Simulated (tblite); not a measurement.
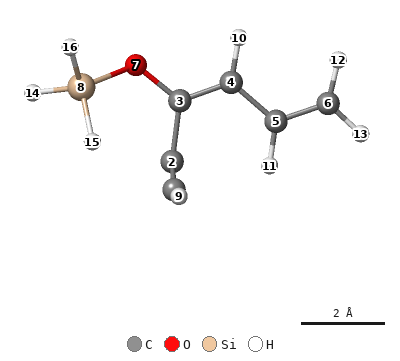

Starting structure of C6H8OSi (charge +1, multiplicity 2). Style: ball-and-stick. Shown from a free direction.

Theory: tblite 0.8.0, GFN2-xTB geometry optimisation, gas phase.

```xyz
16

C     0.6920    0.2485   -1.5957
C     0.3492   -0.8295   -0.9229
C     0.2403   -0.5818    0.5429
C    -0.9227   -0.1587    0.9841
C    -2.0095    0.0117    0.0461
C    -3.1934    0.4306    0.4752
O     1.3005   -0.7626    1.4028
Si    2.8851   -0.2559    0.8781
H     0.9374    1.2670   -1.7510
H    -1.0502    0.0310    2.0666
H    -1.9116   -0.1782   -1.0240
H    -3.3779    0.6412    1.5246
H    -3.9813    0.5555   -0.2538
H     3.6823   -1.4940    0.7376
H     2.8494    0.4246   -0.4333
H     3.5026    0.6596    1.8463
```

What does the optimiser find from here?

After 98 geometry steps the energy has fallen by 68.5 kcal/mol. The atom that moves furthest after the best rigid fit is H9 (1.63 Å). By element the largest moves are H 1.63 Å, C 1.04 Å, O 0.57 Å, Si 0.30 Å. Some distances before and after: C1–C2 1.316 → 1.205 Å, C3–C4 1.314 → 1.404 Å, C3–O7 1.377 → 1.292 Å, C2–C3 1.491 → 1.412 Å. Bond angles that change, for instance: C1–C2–C3 112.7° → 177.6°, C3–O7–Si8 118.3° → 140.4°, C2–C1–H9 157.4° → 178.7°. Among other motions, groups turn about C3–O7 by about 40°.

Final geometry:

```xyz
16

C     0.7750    0.3658   -2.1779
C     0.5591    0.1897   -1.0051
C     0.3601   -0.0412    0.3737
C    -0.9354   -0.0470    0.9148
C    -2.1072    0.1776    0.1721
C    -3.3400    0.1686    0.7437
O     1.3672   -0.2522    1.1551
Si    3.0440   -0.3546    1.1085
H     0.9400    0.5229   -3.2066
H    -1.0119   -0.2328    1.9789
H    -2.0076    0.3637   -0.8897
H    -3.4731   -0.0164    1.7982
H    -4.2283    0.3475    0.1611
H     3.2033   -1.8001    1.2433
H     3.5267    0.1927   -0.1535
H     3.3203    0.4248    2.3072
```

After the run, drawn alike:

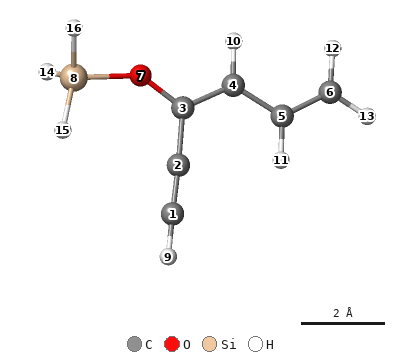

Run time: the GFN2-xTB geometry optimisation behind this (16 atoms in its input) took 1.1 s on one thread of Arm Neoverse N1, with a peak memory of 0.18 GiB. The host was shared with other jobs.
